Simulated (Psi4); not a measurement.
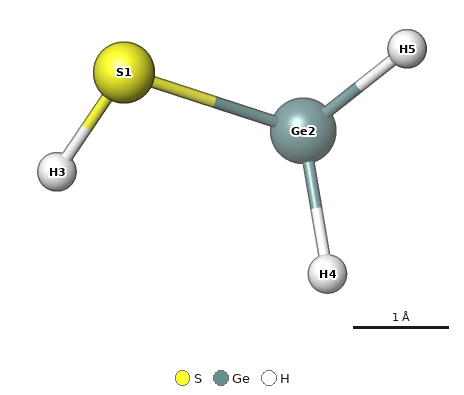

*The input geometry (ball-and-stick view, seen at a tilt; atoms are numbered from 1 in the order of the input). Sticks mark near contacts.*

Bond lengths as drawn: Ge–H 1.55 Å, Ge–S 2.22 Å and H–S 1.34 Å.

Energy and gradient calculation, with input and output: GeH₃S

- system: GeH₃S, multiplicity 2, SMILES [SH][GeH2]
- method: HF/STO-3G, UHF (Psi4 1.11)

The geometry comes from this level: PBE0-D4/def2-TZVP.

**Log**
```
Psi4 1.11 release

gradient() will perform analytic gradient computation.

   => Loading Basis Set <=

    Name: STO-3G
    Role: ORBITAL
    Keyword: BASIS

         ---------------------------------------------------------
                                   SCF
                              UHF Reference
                        1 Threads,   1525 MiB Core
         ---------------------------------------------------------

  ==> Geometry <==

    Molecular point group: c1
    Full point group: C1

    Geometry (in Bohr), charge = 0, multiplicity = 2:

       Center              X                  Y                   Z               Mass
    ------------   -----------------  -----------------  -----------------  -----------------
         S            2.151642170000    -1.517828020000     1.246274380000    31.972071174400
         GE          -0.736048330000     1.283690960000     0.056880760000    73.921177761000
         H            0.465250570000    -3.361633800000     1.690548990000     1.007825032230
         H           -2.577775410000     0.037038630000    -1.849663930000     1.007825032230
         H            0.791039360000     3.419270450000    -1.222463830000     1.007825032230

  Running in c1 symmetry.

  Rotational constants: A =      1.02252  B =      0.14208  C =      0.13047 [cm^-1]
  Rotational constants: A =  30654.30907  B =   4259.55540  C =   3911.40318 [MHz]
  Nuclear repulsion =  162.595028555742687

  Charge       = 0
  Multiplicity = 2
  Electrons    = 51
  Nalpha       = 26
  Nbeta        = 25

  ==> Algorithm <==

  SCF Algorithm Type is PK.
  DIIS enabled.
  MOM disabled.
  Fractional occupation disabled.
  Guess Type is SAD.
  Energy threshold   = 1.00e-09
  Density threshold  = 1.00e-08
  Integral threshold = 1.00e-12

  ==> Primary Basis <==

  Basis Set: STO-3G
    Blend: STO-3G
    Number of shells: 16
    Number of basis functions: 30
    Number of Cartesian functions: 31
    Spherical Harmonics?: true
    Max angular momentum: 2

  ==> Integral Setup <==

  Using in-core PK algorithm.
   Calculation information:
      Number of atoms:                   5
      Number of AO shells:              16
      Number of primitives:             48
      Number of atomic orbitals:        31
      Number of basis functions:        30

      Integral cutoff                 1.00e-12
      Number of threads:                 1

  Performing in-core PK
  Using 216690 doubles for integral storage.
  We computed 7738 shell quartets total.
  Whereas there are 9316 unique shell quartets.

  ==> DiskJK: Disk-Based J/K Matrices <==

    J tasked:                  Yes
    K tasked:                  Yes
    wK tasked:                  No
    Memory [MiB]:             1144
    Schwarz Cutoff:          1E-12

  Minimum eigenvalue in the overlap matrix is 3.1950608950E-01.
  Reciprocal condition number of the overlap matrix is 1.7070129309E-01.
    Using symmetric orthogonalization.

  ==> Pre-Iterations <==

  SCF Guess: Superposition of Atomic Densities via on-the-fly atomic UHF (no occupation information).

   -------------------------
    Irrep   Nso     Nmo
   -------------------------
     A         30      30
   -------------------------
    Total      30      30
   -------------------------

  ==> Iterations <==

                        Total Energy        Delta E     RMS |[F,P]|

   @UHF iter SAD: -2442.98381628738480   -2.44298e+03   0.00000e+00
   @UHF iter   1: -2446.07332997362892   -3.08951e+00   2.29250e-02 ADIIS/DIIS
   @UHF iter   2: -2446.58792130539632   -5.14591e-01   7.18182e-03 ADIIS/DIIS
   @UHF iter   3: -2446.63598837107611   -4.80671e-02   1.49941e-03 ADIIS/DIIS
   @UHF iter   4: -2446.64256767624465   -6.57931e-03   9.48125e-04 ADIIS/DIIS
   @UHF iter   5: -2446.64654474995586   -3.97707e-03   2.31391e-04 ADIIS/DIIS
   @UHF iter   6: -2446.64670128416401   -1.56534e-04   1.19869e-04 ADIIS/DIIS
   @UHF iter   7: -2446.64675393633797   -5.26522e-05   4.31432e-05 DIIS
   @UHF iter   8: -2446.64675892867217   -4.99233e-06   1.82055e-05 DIIS
   @UHF iter   9: -2446.64675973720750   -8.08535e-07   6.17260e-06 DIIS
   @UHF iter  10: -2446.64675984650648   -1.09299e-07   1.62661e-06 DIIS
   @UHF iter  11: -2446.64675985387112   -7.36463e-09   3.64980e-07 DIIS
   @UHF iter  12: -2446.64675985419353   -3.22416e-10   1.37072e-07 DIIS
   @UHF iter  13: -2446.64675985424128   -4.77485e-11   5.68928e-08 DIIS
   @UHF iter  14: -2446.64675985425174   -1.04592e-11   1.51254e-08 DIIS
   @UHF iter  15: -2446.64675985425220   -4.54747e-13   4.20964e-09 DIIS
  Energy and wave function converged.

  ==> Post-Iterations <==

   @Spin Contamination Metric:   3.499906991E-03
   @S^2 Expected:                7.500000000E-01
   @S^2 Observed:                7.534999070E-01
   @S   Expected:                5.000000000E-01
   @S   Observed:                5.000000000E-01

    Orbital Energies [Eh]
    ---------------------

    Alpha Occupied:

       1A   -400.502908     2A    -90.705866     3A    -50.349357
       4A    -45.414802     5A    -45.412081     6A    -45.411668
       7A     -8.614979     8A     -6.448994     9A     -6.247301
      10A     -6.245437    11A     -6.241889    12A     -4.494635
      13A     -4.488687    14A     -4.486794    15A     -0.877169
      16A     -0.641081    17A     -0.625036    18A     -0.624689
      19A     -0.624593    20A     -0.623255    21A     -0.611125
      22A     -0.456344    23A     -0.398923    24A     -0.349694
      25A     -0.293552    26A     -0.215115

    Alpha Virtual:

      27A      0.376972    28A      0.478270    29A      0.496679
      30A      0.536430

    Beta Occupied:

       1A   -400.500734     2A    -90.705115     3A    -50.346982
       4A    -45.411147     5A    -45.410673     6A    -45.409448
       7A     -8.613900     8A     -6.441497     9A     -6.246213
      10A     -6.244289    11A     -6.239167    12A     -4.486067
      13A     -4.484242    14A     -4.476512    15A     -0.867545
      16A     -0.625120    17A     -0.624712    18A     -0.620494
      19A     -0.620280    20A     -0.617207    21A     -0.576071
      22A     -0.446969    23A     -0.387136    24A     -0.317171
      25A     -0.261378

    Beta Virtual:

      26A      0.179607    27A      0.411724    28A      0.493329
      29A      0.522057    30A      0.564802

    Final Occupation by Irrep:
              A
    DOCC [    25 ]
    SOCC [     1 ]
    NA   [    26 ]
    NB   [    25 ]

  @UHF Final Energy: -2446.64675985425220

   => Energetics <=

    Nuclear Repulsion Energy =            162.5950285557426866
    One-Electron Energy =               -3756.0975310108456142
    Two-Electron Energy =                1146.8557426008505900
    Total Energy =                      -2446.6467598542521955

  UHF NO Occupations:
  HONO-2 :   24  A 1.9997133
  HONO-1 :   25  A 1.9986523
  HONO-0 :   26  A 1.0000000
  LUNO+0 :   27  A 0.0013477
  LUNO+1 :   28  A 0.0002867
  LUNO+2 :   29  A 0.0001018
  LUNO+3 :   30  A 0.0000148

Computation Completed

Properties will be evaluated at   0.000000,   0.000000,   0.000000 [a0]

Properties computed using the SCF density matrix

 Multipole Moments:

 ------------------------------------------------------------------------------------
     Multipole            Electronic (a.u.)      Nuclear  (a.u.)        Total (a.u.)
 ------------------------------------------------------------------------------------

 L = 1.  Multiply by 2.5417464519 to convert [e a0] to [Debye]
 Dipole X            :        -10.0690925            9.5512427           -0.5178498
 Dipole Y            :        -16.7985639           16.8875377            0.0889738
 Dipole Z            :        -20.2920269           20.3789956            0.0869687
 Magnitude           :                                                    0.5325865

 ------------------------------------------------------------------------------------

	total time  =          1 seconds =       0.02 minutes

         ------------------------------------------------------------
                                   SCF GRAD
         ------------------------------------------------------------

  ==> Geometry <==

    Molecular point group: c1
    Full point group: C1

    Geometry (in Bohr), charge = 0, multiplicity = 2:

       Center              X                  Y                   Z               Mass
    ------------   -----------------  -----------------  -----------------  -----------------
         S            2.151642170000    -1.517828020000     1.246274380000    31.972071174400
         GE          -0.736048330000     1.283690960000     0.056880760000    73.921177761000
         H            0.465250570000    -3.361633800000     1.690548990000     1.007825032230
         H           -2.577775410000     0.037038630000    -1.849663930000     1.007825032230
         H            0.791039360000     3.419270450000    -1.222463830000     1.007825032230

  Nuclear repulsion =  162.595028555742687

  ==> Basis Set <==

  Basis Set: STO-3G
    Blend: STO-3G
    Number of shells: 16
    Number of basis functions: 30
    Number of Cartesian functions: 31
    Spherical Harmonics?: true
    Max angular momentum: 2

  ==> DirectJKGrad: Integral-Direct SCF Gradients <==

    Gradient:                    1
    J tasked:                  Yes
    K tasked:                  Yes
    wK tasked:                  No
    Integrals threads:           1
    Schwarz Cutoff:          1E-12

  -Total Gradient:
     Atom            X                  Y                   Z
    ------   -----------------  -----------------  -----------------
       1        0.021651515426    -0.003412217620     0.003137779561
       2       -0.010669561594    -0.001185792590     0.038503574369
       3       -0.008012772338    -0.006254387910     0.001101552407
       4       -0.027791205940    -0.019298904174    -0.026353230915
       5        0.024822024442     0.030151302320    -0.016389675424

	total time  =          0 seconds =       0.00 minutes

Properties will be evaluated at   0.000000,   0.000000,   0.000000 [a0]
OEProp: No title given, name of density matrix used for the following properties is 'SCF alpha density'

 Multipole Moments:

 ------------------------------------------------------------------------------------
     Multipole            Electronic (a.u.)      Nuclear  (a.u.)        Total (a.u.)
 ------------------------------------------------------------------------------------

 L = 1.  Multiply by 2.5417464519 to convert [e a0] to [Debye]
 Dipole X            :        -10.0690925            9.5512427           -0.5178498
 Dipole Y            :        -16.7985639           16.8875377            0.0889738
 Dipole Z            :        -20.2920269           20.3789956            0.0869687
 Magnitude           :                                                    0.5325865

 L = 2.  Multiply by 1.3450342976 to convert [e a0^2] to [Debye ang]
 Quadrupole XX       :       -121.5715284           98.8967005          -22.6748279
 Quadrupole XY       :         81.7716048          -81.4433410            0.3282638
 Quadrupole XZ       :        -47.1591359           46.1523706           -1.0067653
 Quadrupole YY       :       -133.3296873          112.5857938          -20.7438935
 Quadrupole YZ       :         38.0283237          -37.8609787            0.1673450
 Quadrupole ZZ       :        -54.3061277           32.7283611          -21.5777666
 Traceless XX        :        -18.5024139           17.4930820           -1.0093319
 Traceless YY        :        -30.2605728           31.1821754            0.9216025
 Traceless ZZ        :         48.7629868          -48.6752574            0.0877294

 ------------------------------------------------------------------------------------
  Mulliken Charges: (a.u.)
   Center  Symbol    Alpha    Beta     Spin     Total
       1     S     8.05682  7.99174  0.06508 -0.04856
       2    GE    16.29318 15.36501  0.92817  0.34181
       3     H     0.52030  0.52450 -0.00420 -0.04480
       4     H     0.56975  0.55461  0.01514 -0.12436
       5     H     0.55995  0.56414 -0.00420 -0.12409

   Total alpha = 26.00000, Total beta = 25.00000, Total charge = -0.00000

    Psi4 run time: 0:00:01.04
```

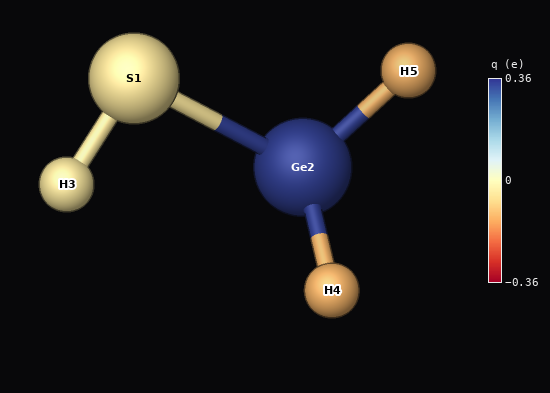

*Mulliken charges, as the colour of each atom (ball-and-stick view, seen at a tilt; atoms are numbered from 1 in the order of the input).*

By element: S −0.05, Ge +0.34 and H −0.12 to −0.04 e.

This output came from the following input.

**The input (calc.inp)**
```
memory 1.6 GB

molecule system {
  0 2
  S      2.15164217    -1.51782802     1.24627438
  Ge    -0.73604833     1.28369096     0.05688076
  H      0.46525057    -3.36163380     1.69054899
  H     -2.57777541     0.03703863    -1.84966393
  H      0.79103936     3.41927045    -1.22246383
  units bohr
  symmetry c1
  no_reorient
  no_com
}

set reference uhf
set puream true
set e_convergence 1e-09
set d_convergence 1e-08
set scf_type pk
set maxiter 200

e, wfn = gradient("scf/STO-3G", return_wfn=True)
oeprop(wfn, "DIPOLE", "QUADRUPOLE", "MULLIKEN_CHARGES")
```

Launched with:
```bash
psi4 -i calc.inp -o calc.out -n 1
```

**Key numbers**

| quantity | value |
| --- | --- |
| outcome | converged |
| total energy | −2446.646760 hartree |
| basis functions | 30 |
| largest force | 2.205 eV/Å |
| ⟨S²⟩ | 0.753 |
| dipole moment | 1.35 D |
| hardware | 1 thread of INTEL XEON PLATINUM @ 2.30GHz (Emerald Rapids), 24 GiB of memory available, shared host |
| wall time | 1.9 s |
| peak memory | 0.2 GiB |
